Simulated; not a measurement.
Molecular dynamics of BH3Cl2O2 (part 1 of 4)

System: BH3Cl2O2.
Method: RHF/def2-SVP.

It belongs to a series of runs on one base structure; here: dynamics from the highest image of the converged band.

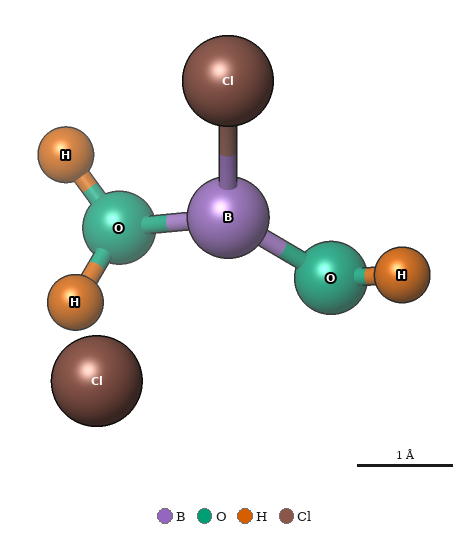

*The structure as given in the input (ball-and-stick view, seen at a tilt).*

## Input
```yaml
crystal:
  periodic: [false, false, false]
  atoms:
    - { symbol: B, position_ang: [0.021728, -0.020033, 0.116141] }
    - { symbol: O, position_ang: [-0.254625, -0.084993, 1.567811] }
    - { symbol: H, position_ang: [-1.177149, -0.181644, 1.78329] }
    - { symbol: O, position_ang: [1.181758, -0.55009, -0.232089] }
    - { symbol: H, position_ang: [1.402479, -0.510917, -1.150148] }
    - { symbol: Cl, position_ang: [-1.411811, 0.060828, -0.924682] }
    - { symbol: Cl, position_ang: [0.545687, 2.310109, 0.809347] }
    - { symbol: H, position_ang: [0.063335, 0.909541, 1.74993] }
basis:
  gaussian: { orbitals: def2-SVP }
hamiltonian:
  xc: hf
md:
  timestep: 0.5
  n_steps: 200
  ensemble: nve
  temperature: 100.0
  initial_velocities: maxwell_boltzmann
  seed: 5507
```

Machine: 1 thread of Arm Neoverse V2, 24 GiB of memory available, shared host.

Launch command:
```bash
dft run input.yaml --threads 1 --pin off --max-ram 2048MiB --backend cpu --events-out ev --progress --plain --runs-dir out
```

## Output
```
Engine: dft, aarch64-unknown-linux-gnu
Functional definition: HF
  exchange = exact_x
  correlation = 0
957 factors; integrals over basis functions are off by at most 3.0e-4 eV
mean field evaluation 1: about -29788.9135 eV, gradient 3.8e1 eV
mean field evaluation 2: about -29789.0538 eV, gradient 3.8e1 eV
mean field evaluation 4: about -29792.1348 eV, gradient 3.1e0 eV
mean field evaluation 8: about -29792.1749 eV, gradient 1.7e-4 eV
mean field -29792.17492150 eV, -1094.8422345035 hartree, gradient 3.7e-5 eV, S^2 0.000000; 0 other end points of the search recorded, 0 dependent functions left out
the calculation of the forces begins
reference -29792.17492150 eV, -1094.8422345035 hartree; 29, 29 occupied and 64, 64 virtual orbitals, 957 factors
md step     0: t =     0.00 fs  T =   100.0 K  F+E_penalty+E_count = -29792.17492150 eV  E_kin = 0.077556 eV  conserved = -29792.09736550 eV  (34 SCF iters)
these checks for a lower state are left out or cut short: starts, cluster_reference, orbital_swaps, neighbouring_geometries, increment
957 factors; integrals over basis functions are off by at most 3.0e-4 eV
mean field evaluation 16: about -29792.1735 eV, gradient 9.7e-3 eV
mean field -29792.17345977 eV, -1094.8421807862 hartree, gradient 8.7e-6 eV, S^2 0.000000; 0 other end points of the search recorded, 0 dependent functions left out
the calculation of the forces begins
reference -29792.17345977 eV, -1094.8421807862 hartree; 29, 29 occupied and 64, 64 virtual orbitals, 957 factors
md step     1: t =     0.50 fs  T =    98.1 K  F+E_penalty+E_count = -29792.17345977 eV  E_kin = 0.076117 eV  conserved = -29792.09734265 eV  (38 SCF iters)
[... from here on the SCF iterations and repeated set-up lines of each step are left out, up to the last step ...]
md step     2: t =     1.00 fs  T =    92.3 K  F+E_penalty+E_count = -29792.16887296 eV  E_kin = 0.071603 eV  conserved = -29792.09726990 eV  (38 SCF iters)
md step     3: t =     1.50 fs  T =    84.0 K  F+E_penalty+E_count = -29792.16230170 eV  E_kin = 0.065122 eV  conserved = -29792.09717995 eV  (38 SCF iters)
md step     4: t =     2.00 fs  T =    74.8 K  F+E_penalty+E_count = -29792.15515254 eV  E_kin = 0.058042 eV  conserved = -29792.09711015 eV  (38 SCF iters)
md step     5: t =     2.50 fs  T =    66.3 K  F+E_penalty+E_count = -29792.14852241 eV  E_kin = 0.051442 eV  conserved = -29792.09708052 eV  (38 SCF iters)
md step     6: t =     3.00 fs  T =    59.1 K  F+E_penalty+E_count = -29792.14289428 eV  E_kin = 0.045811 eV  conserved = -29792.09708279 eV  (38 SCF iters)
md step     7: t =     3.50 fs  T =    53.1 K  F+E_penalty+E_count = -29792.13825813 eV  E_kin = 0.041167 eV  conserved = -29792.09709095 eV  (38 SCF iters)
md step     8: t =     4.00 fs  T =    48.3 K  F+E_penalty+E_count = -29792.13450325 eV  E_kin = 0.037421 eV  conserved = -29792.09708210 eV  (38 SCF iters)
md step     9: t =     4.50 fs  T =    44.8 K  F+E_penalty+E_count = -29792.13176924 eV  E_kin = 0.034718 eV  conserved = -29792.09705108 eV  (38 SCF iters)
md step    10: t =     5.00 fs  T =    43.2 K  F+E_penalty+E_count = -29792.13052806 eV  E_kin = 0.033517 eV  conserved = -29792.09701092 eV  (38 SCF iters)
md step    11: t =     5.50 fs  T =    44.4 K  F+E_penalty+E_count = -29792.13138263 eV  E_kin = 0.034400 eV  conserved = -29792.09698283 eV  (38 SCF iters)
md step    12: t =     6.00 fs  T =    48.7 K  F+E_penalty+E_count = -29792.13473532 eV  E_kin = 0.037752 eV  conserved = -29792.09698333 eV  (38 SCF iters)
md step    13: t =     6.50 fs  T =    56.1 K  F+E_penalty+E_count = -29792.14052855 eV  E_kin = 0.043514 eV  conserved = -29792.09701494 eV  (38 SCF iters)
md step    14: t =     7.00 fs  T =    65.9 K  F+E_penalty+E_count = -29792.14820729 eV  E_kin = 0.051144 eV  conserved = -29792.09706335 eV  (38 SCF iters)
md step    15: t =     7.50 fs  T =    77.2 K  F+E_penalty+E_count = -29792.15694727 eV  E_kin = 0.059845 eV  conserved = -29792.09710237 eV  (38 SCF iters)
md step    16: t =     8.00 fs  T =    88.9 K  F+E_penalty+E_count = -29792.16606747 eV  E_kin = 0.068962 eV  conserved = -29792.09710582 eV  (38 SCF iters)
md step    17: t =     8.50 fs  T =   101.1 K  F+E_penalty+E_count = -29792.17543615 eV  E_kin = 0.078374 eV  conserved = -29792.09706221 eV  (59 SCF iters)
md step    18: t =     9.00 fs  T =   114.3 K  F+E_penalty+E_count = -29792.18564523 eV  E_kin = 0.088662 eV  conserved = -29792.09698354 eV  (38 SCF iters)
md step    19: t =     9.50 fs  T =   130.1 K  F+E_penalty+E_count = -29792.19782626 eV  E_kin = 0.100928 eV  conserved = -29792.09689854 eV  (38 SCF iters)
md step    20: t =    10.00 fs  T =   150.1 K  F+E_penalty+E_count = -29792.21321103 eV  E_kin = 0.116377 eV  conserved = -29792.09683377 eV  (37 SCF iters)
md step    21: t =    10.50 fs  T =   175.3 K  F+E_penalty+E_count = -29792.23274011 eV  E_kin = 0.135948 eV  conserved = -29792.09679248 eV  (38 SCF iters)
md step    22: t =    11.00 fs  T =   206.7 K  F+E_penalty+E_count = -29792.25702477 eV  E_kin = 0.160272 eV  conserved = -29792.09675282 eV  (38 SCF iters)
md step    23: t =    11.50 fs  T =   245.0 K  F+E_penalty+E_count = -29792.28669654 eV  E_kin = 0.190009 eV  conserved = -29792.09668800 eV  (36 SCF iters)
md step    24: t =    12.00 fs  T =   291.7 K  F+E_penalty+E_count = -29792.32284488 eV  E_kin = 0.226247 eV  conserved = -29792.09659747 eV  (37 SCF iters)
md step    25: t =    12.50 fs  T =   348.8 K  F+E_penalty+E_count = -29792.36708087 eV  E_kin = 0.270548 eV  conserved = -29792.09653294 eV  (35 SCF iters)
md step    26: t =    13.00 fs  T =   418.1 K  F+E_penalty+E_count = -29792.42084266 eV  E_kin = 0.324234 eV  conserved = -29792.09660885 eV  (33 SCF iters)
md step    27: t =    13.50 fs  T =   498.7 K  F+E_penalty+E_count = -29792.48378418 eV  E_kin = 0.386787 eV  conserved = -29792.09699715 eV  (33 SCF iters)
md step    28: t =    14.00 fs  T =   584.8 K  F+E_penalty+E_count = -29792.55140271 eV  E_kin = 0.453527 eV  conserved = -29792.09787559 eV  (34 SCF iters)
md step    29: t =    14.50 fs  T =   662.0 K  F+E_penalty+E_count = -29792.61272526 eV  E_kin = 0.513430 eV  conserved = -29792.09929491 eV  (34 SCF iters)
md step    30: t =    15.00 fs  T =   708.1 K  F+E_penalty+E_count = -29792.65009028 eV  E_kin = 0.549156 eV  conserved = -29792.10093452 eV  (34 SCF iters)
md step    31: t =    15.50 fs  T =   699.6 K  F+E_penalty+E_count = -29792.64449081 eV  E_kin = 0.542612 eV  conserved = -29792.10187877 eV  (33 SCF iters)
md step    32: t =    16.00 fs  T =   629.6 K  F+E_penalty+E_count = -29792.58917037 eV  E_kin = 0.488316 eV  conserved = -29792.10085472 eV  (33 SCF iters)
md step    33: t =    16.50 fs  T =   527.9 K  F+E_penalty+E_count = -29792.50685535 eV  E_kin = 0.409385 eV  conserved = -29792.09747040 eV  (33 SCF iters)
md step    34: t =    17.00 fs  T =   462.6 K  F+E_penalty+E_count = -29792.45251180 eV  E_kin = 0.358808 eV  conserved = -29792.09370427 eV  (33 SCF iters)
md step    35: t =    17.50 fs  T =   502.8 K  F+E_penalty+E_count = -29792.48286184 eV  E_kin = 0.389934 eV  conserved = -29792.09292785 eV  (33 SCF iters)
md step    36: t =    18.00 fs  T =   661.4 K  F+E_penalty+E_count = -29792.60908125 eV  E_kin = 0.512980 eV  conserved = -29792.09610087 eV  (33 SCF iters)
md step    37: t =    18.50 fs  T =   881.1 K  F+E_penalty+E_count = -29792.78383941 eV  E_kin = 0.683312 eV  conserved = -29792.10052698 eV  (34 SCF iters)
md step    38: t =    19.00 fs  T =  1077.4 K  F+E_penalty+E_count = -29792.93881559 eV  E_kin = 0.835605 eV  conserved = -29792.10321099 eV  (33 SCF iters)
md step    39: t =    19.50 fs  T =  1192.9 K  F+E_penalty+E_count = -29793.02864349 eV  E_kin = 0.925203 eV  conserved = -29792.10344076 eV  (33 SCF iters)
md step    40: t =    20.00 fs  T =  1214.8 K  F+E_penalty+E_count = -29793.04424820 eV  E_kin = 0.942127 eV  conserved = -29792.10212114 eV  (34 SCF iters)
md step    41: t =    20.50 fs  T =  1162.2 K  F+E_penalty+E_count = -29793.00163498 eV  E_kin = 0.901320 eV  conserved = -29792.10031492 eV  (34 SCF iters)
md step    42: t =    21.00 fs  T =  1067.2 K  F+E_penalty+E_count = -29792.92633891 eV  E_kin = 0.827697 eV  conserved = -29792.09864142 eV  (33 SCF iters)
md step    43: t =    21.50 fs  T =   962.0 K  F+E_penalty+E_count = -29792.84341916 eV  E_kin = 0.746088 eV  conserved = -29792.09733095 eV  (34 SCF iters)
md step    44: t =    22.00 fs  T =   872.6 K  F+E_penalty+E_count = -29792.77318531 eV  E_kin = 0.676768 eV  conserved = -29792.09641756 eV  (35 SCF iters)
md step    45: t =    22.50 fs  T =   817.8 K  F+E_penalty+E_count = -29792.73013243 eV  E_kin = 0.634265 eV  conserved = -29792.09586747 eV  (35 SCF iters)
md step    46: t =    23.00 fs  T =   809.1 K  F+E_penalty+E_count = -29792.72314519 eV  E_kin = 0.627503 eV  conserved = -29792.09564206 eV  (35 SCF iters)
md step    47: t =    23.50 fs  T =   851.3 K  F+E_penalty+E_count = -29792.75594452 eV  E_kin = 0.660216 eV  conserved = -29792.09572807 eV  (35 SCF iters)
md step    48: t =    24.00 fs  T =   942.6 K  F+E_penalty+E_count = -29792.82724004 eV  E_kin = 0.731080 eV  conserved = -29792.09615974 eV  (35 SCF iters)
md step    49: t =    24.50 fs  T =  1074.3 K  F+E_penalty+E_count = -29792.93024527 eV  E_kin = 0.833221 eV  conserved = -29792.09702457 eV  (34 SCF iters)
md step    50: t =    25.00 fs  T =  1228.9 K  F+E_penalty+E_count = -29793.05150727 eV  E_kin = 0.953081 eV  conserved = -29792.09842603 eV  (34 SCF iters)
md step    51: t =    25.50 fs  T =  1378.8 K  F+E_penalty+E_count = -29793.16972605 eV  E_kin = 1.069371 eV  conserved = -29792.10035520 eV  (34 SCF iters)
md step    52: t =    26.00 fs  T =  1488.1 K  F+E_penalty+E_count = -29793.25659097 eV  E_kin = 1.154144 eV  conserved = -29792.10244671 eV  (56 SCF iters)
md step    53: t =    26.50 fs  T =  1520.8 K  F+E_penalty+E_count = -29793.28320107 eV  E_kin = 1.179485 eV  conserved = -29792.10371558 eV  (33 SCF iters)
md step    54: t =    27.00 fs  T =  1460.3 K  F+E_penalty+E_count = -29793.23529441 eV  E_kin = 1.132579 eV  conserved = -29792.10271517 eV  (33 SCF iters)
md step    55: t =    27.50 fs  T =  1334.2 K  F+E_penalty+E_count = -29793.13356183 eV  E_kin = 1.034768 eV  conserved = -29792.09879370 eV  (33 SCF iters)
md step    56: t =    28.00 fs  T =  1219.8 K  F+E_penalty+E_count = -29793.03998264 eV  E_kin = 0.945991 eV  conserved = -29792.09399123 eV  (33 SCF iters)
md step    57: t =    28.50 fs  T =  1203.5 K  F+E_penalty+E_count = -29793.02581354 eV  E_kin = 0.933424 eV  conserved = -29792.09238949 eV  (33 SCF iters)
md step    58: t =    29.00 fs  T =  1313.5 K  F+E_penalty+E_count = -29793.11423676 eV  E_kin = 1.018663 eV  conserved = -29792.09557326 eV  (33 SCF iters)
md step    59: t =    29.50 fs  T =  1493.4 K  F+E_penalty+E_count = -29793.25876061 eV  E_kin = 1.158235 eV  conserved = -29792.10052591 eV  (34 SCF iters)
md step    60: t =    30.00 fs  T =  1651.5 K  F+E_penalty+E_count = -29793.38441436 eV  E_kin = 1.280853 eV  conserved = -29792.10356159 eV  (33 SCF iters)
md step    61: t =    30.50 fs  T =  1724.1 K  F+E_penalty+E_count = -29793.44094306 eV  E_kin = 1.337161 eV  conserved = -29792.10378175 eV  (34 SCF iters)
md step    62: t =    31.00 fs  T =  1698.6 K  F+E_penalty+E_count = -29793.41956246 eV  E_kin = 1.317348 eV  conserved = -29792.10221487 eV  (33 SCF iters)
md step    63: t =    31.50 fs  T =  1598.3 K  F+E_penalty+E_count = -29793.33973423 eV  E_kin = 1.239568 eV  conserved = -29792.10016576 eV  (34 SCF iters)
md step    64: t =    32.00 fs  T =  1459.8 K  F+E_penalty+E_count = -29793.23053586 eV  E_kin = 1.132198 eV  conserved = -29792.09833827 eV  (35 SCF iters)
md step    65: t =    32.50 fs  T =  1318.3 K  F+E_penalty+E_count = -29793.11934935 eV  E_kin = 1.022388 eV  conserved = -29792.09696143 eV  (35 SCF iters)
md step    66: t =    33.00 fs  T =  1201.0 K  F+E_penalty+E_count = -29793.02751767 eV  E_kin = 0.931472 eV  conserved = -29792.09604608 eV  (35 SCF iters)
md step    67: t =    33.50 fs  T =  1126.9 K  F+E_penalty+E_count = -29792.96955118 eV  E_kin = 0.874003 eV  conserved = -29792.09554805 eV  (35 SCF iters)
md step    68: t =    34.00 fs  T =  1106.3 K  F+E_penalty+E_count = -29792.95345660 eV  E_kin = 0.858032 eV  conserved = -29792.09542489 eV  (35 SCF iters)
md step    69: t =    34.50 fs  T =  1141.8 K  F+E_penalty+E_count = -29792.98122179 eV  E_kin = 0.885570 eV  conserved = -29792.09565173 eV  (39 SCF iters)
md step    70: t =    35.00 fs  T =  1228.7 K  F+E_penalty+E_count = -29793.04914967 eV  E_kin = 0.952911 eV  conserved = -29792.09623852 eV  (39 SCF iters)
md step    71: t =    35.50 fs  T =  1354.6 K  F+E_penalty+E_count = -29793.14783864 eV  E_kin = 1.050568 eV  conserved = -29792.09727111 eV  (39 SCF iters)
md step    72: t =    36.00 fs  T =  1499.2 K  F+E_penalty+E_count = -29793.26149099 eV  E_kin = 1.162743 eV  conserved = -29792.09874787 eV  (39 SCF iters)
md step    73: t =    36.50 fs  T =  1633.5 K  F+E_penalty+E_count = -29793.36755361 eV  E_kin = 1.266881 eV  conserved = -29792.10067274 eV  (37 SCF iters)
md step    74: t =    37.00 fs  T =  1721.5 K  F+E_penalty+E_count = -29793.43781720 eV  E_kin = 1.335136 eV  conserved = -29792.10268161 eV  (37 SCF iters)
md step    75: t =    37.50 fs  T =  1729.2 K  F+E_penalty+E_count = -29793.44492427 eV  E_kin = 1.341120 eV  conserved = -29792.10380459 eV  (37 SCF iters)
md step    76: t =    38.00 fs  T =  1643.6 K  F+E_penalty+E_count = -29793.37734556 eV  E_kin = 1.274719 eV  conserved = -29792.10262642 eV  (37 SCF iters)
md step    77: t =    38.50 fs  T =  1496.4 K  F+E_penalty+E_count = -29793.25911910 eV  E_kin = 1.160555 eV  conserved = -29792.09856433 eV  (37 SCF iters)
md step    78: t =    39.00 fs  T =  1368.3 K  F+E_penalty+E_count = -29793.15496867 eV  E_kin = 1.061199 eV  conserved = -29792.09376978 eV  (37 SCF iters)
md step    79: t =    39.50 fs  T =  1346.3 K  F+E_penalty+E_count = -29793.13646933 eV  E_kin = 1.044105 eV  conserved = -29792.09236440 eV  (37 SCF iters)
md step    80: t =    40.00 fs  T =  1454.8 K  F+E_penalty+E_count = -29793.22404115 eV  E_kin = 1.128270 eV  conserved = -29792.09577130 eV  (37 SCF iters)
md step    81: t =    40.50 fs  T =  1633.4 K  F+E_penalty+E_count = -29793.36754957 eV  E_kin = 1.266801 eV  conserved = -29792.10074878 eV  (37 SCF iters)
md step    82: t =    41.00 fs  T =  1788.2 K  F+E_penalty+E_count = -29793.49054101 eV  E_kin = 1.386873 eV  conserved = -29792.10366756 eV  (36 SCF iters)
md step    83: t =    41.50 fs  T =  1856.6 K  F+E_penalty+E_count = -29793.54364346 eV  E_kin = 1.439942 eV  conserved = -29792.10370149 eV  (38 SCF iters)
md step    84: t =    42.00 fs  T =  1828.2 K  F+E_penalty+E_count = -29793.51990200 eV  E_kin = 1.417854 eV  conserved = -29792.10204758 eV  (37 SCF iters)
md step    85: t =    42.50 fs  T =  1727.5 K  F+E_penalty+E_count = -29793.43978061 eV  E_kin = 1.339777 eV  conserved = -29792.10000354 eV  (37 SCF iters)
md step    86: t =    43.00 fs  T =  1591.0 K  F+E_penalty+E_count = -29793.33215808 eV  E_kin = 1.233915 eV  conserved = -29792.09824274 eV  (38 SCF iters)
md step    87: t =    43.50 fs  T =  1452.3 K  F+E_penalty+E_count = -29793.22332810 eV  E_kin = 1.126376 eV  conserved = -29792.09695235 eV  (39 SCF iters)
md step    88: t =    44.00 fs  T =  1337.4 K  F+E_penalty+E_count = -29793.13333239 eV  E_kin = 1.037239 eV  conserved = -29792.09609369 eV  (39 SCF iters)
md step    89: t =    44.50 fs  T =  1263.9 K  F+E_penalty+E_count = -29793.07585588 eV  E_kin = 0.980256 eV  conserved = -29792.09559978 eV  (40 SCF iters)
md step    90: t =    45.00 fs  T =  1242.3 K  F+E_penalty+E_count = -29793.05889224 eV  E_kin = 0.963457 eV  conserved = -29792.09543569 eV  (39 SCF iters)
md step    91: t =    45.50 fs  T =  1275.8 K  F+E_penalty+E_count = -29793.08507244 eV  E_kin = 0.989454 eV  conserved = -29792.09561808 eV  (39 SCF iters)
md step    92: t =    46.00 fs  T =  1360.5 K  F+E_penalty+E_count = -29793.15138440 eV  E_kin = 1.055182 eV  conserved = -29792.09620212 eV  (39 SCF iters)
md step    93: t =    46.50 fs  T =  1484.3 K  F+E_penalty+E_count = -29793.24839672 eV  E_kin = 1.151166 eV  conserved = -29792.09723088 eV  (39 SCF iters)
md step    94: t =    47.00 fs  T =  1625.5 K  F+E_penalty+E_count = -29793.35950385 eV  E_kin = 1.260686 eV  conserved = -29792.09881784 eV  (39 SCF iters)
md step    95: t =    47.50 fs  T =  1753.1 K  F+E_penalty+E_count = -29793.46049035 eV  E_kin = 1.359646 eV  conserved = -29792.10084455 eV  (37 SCF iters)
md step    96: t =    48.00 fs  T =  1829.6 K  F+E_penalty+E_count = -29793.52180491 eV  E_kin = 1.418934 eV  conserved = -29792.10287103 eV  (38 SCF iters)
md step    97: t =    48.50 fs  T =  1821.0 K  F+E_penalty+E_count = -29793.51616282 eV  E_kin = 1.412291 eV  conserved = -29792.10387132 eV  (37 SCF iters)
md step    98: t =    49.00 fs  T =  1717.4 K  F+E_penalty+E_count = -29793.43435832 eV  E_kin = 1.331917 eV  conserved = -29792.10244162 eV  (37 SCF iters)
md step    99: t =    49.50 fs  T =  1555.6 K  F+E_penalty+E_count = -29793.30462414 eV  E_kin = 1.206465 eV  conserved = -29792.09815878 eV  (37 SCF iters)
md step   100: t =    50.00 fs  T =  1420.6 K  F+E_penalty+E_count = -29793.19517283 eV  E_kin = 1.101743 eV  conserved = -29792.09342942 eV  (37 SCF iters)
md step   101: t =    50.50 fs  T =  1398.1 K  F+E_penalty+E_count = -29793.17674351 eV  E_kin = 1.084348 eV  conserved = -29792.09239583 eV  (38 SCF iters)
md step   102: t =    51.00 fs  T =  1506.3 K  F+E_penalty+E_count = -29793.26439878 eV  E_kin = 1.168265 eV  conserved = -29792.09613414 eV  (37 SCF iters)
md step   103: t =    51.50 fs  T =  1678.5 K  F+E_penalty+E_count = -29793.40290958 eV  E_kin = 1.301749 eV  conserved = -29792.10116010 eV  (37 SCF iters)
md step   104: t =    52.00 fs  T =  1819.3 K  F+E_penalty+E_count = -29793.51486545 eV  E_kin = 1.410993 eV  conserved = -29792.10387235 eV  (39 SCF iters)
md step   105: t =    52.50 fs  T =  1869.4 K  F+E_penalty+E_count = -29793.55351488 eV  E_kin = 1.449849 eV  conserved = -29792.10366587 eV  (37 SCF iters)
md step   106: t =    53.00 fs  T =  1822.6 K  F+E_penalty+E_count = -29793.51535646 eV  E_kin = 1.413524 eV  conserved = -29792.10183262 eV  (37 SCF iters)
md step   107: t =    53.50 fs  T =  1707.0 K  F+E_penalty+E_count = -29793.42359704 eV  E_kin = 1.323906 eV  conserved = -29792.09969116 eV  (37 SCF iters)
md step   108: t =    54.00 fs  T =  1561.1 K  F+E_penalty+E_count = -29793.30865597 eV  E_kin = 1.210736 eV  conserved = -29792.09791993 eV  (39 SCF iters)
```

The run behind this (8 atoms in its input) took 4.7 min (wall time) on one thread of Arm Neoverse V2. The machine was shared, and the program was a development build.
